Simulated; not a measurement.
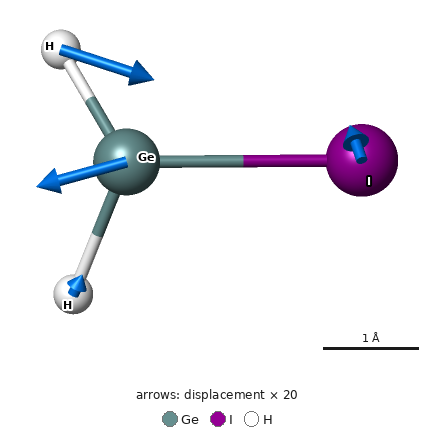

A relaxation of GeH$_{2}$I (multiplicity 2) (coarse preliminary run). The starting structure is drawn; blue arrows show the displacements, 20 times their true length. The two geometries are superimposed by the best rigid fit.

Style: ball-and-stick. Shown face on.

The start comes from a force field.

Level of theory: UKS PBE-D4/def2-SVP.

Input file:
```yaml
crystal:
  periodic: [false, false, false]
  atoms:
    - {symbol: Ge, position_ang: [-0.002100, -0.358100, -0.414500]}
    - {symbol: I, position_ang: [1.522000, -0.158700, 1.555000]}
    - {symbol: H, position_ang: [-1.525500, -0.570100, 0.065900]}
    - {symbol: H, position_ang: [0.061100, 1.026600, -1.226700]}
basis:
  gaussian: {orbitals: def2-SVP}
magnetization: {spin_polarized: true, initial_magnetization: 1}
hamiltonian: {xc: pbe, dispersion: d4}
relax: {f_tol: 0.03, max_steps: 200}
```

What did the optimiser do to the structure, and how much energy did it gain?

Answer. The atom that moves furthest after the best rigid fit is H3 (0.052 Å). By element the largest moves are H 0.052 Å, Ge 0.050 Å, I 0.024 Å. Near-neighbour distances that change, for instance: Ge1–H3 1.611 → 1.567 Å, Ge1–I2 2.498 → 2.542 Å. Among the angles between lasting bonds that change: I2–Ge1–H3 110.6° → 106.8°, H3–Ge1–H4 107.5° → 110.0°. Over 3 geometry steps the energy falls by 0.90 kcal/mol. Largest force component: 0.81 eV/Å at the start, 0.0019 eV/Å at the end.

A run of the calculation behind this (4 atoms in its input) needed 6 s on 2 threads (processor not recorded). The program was a development build.
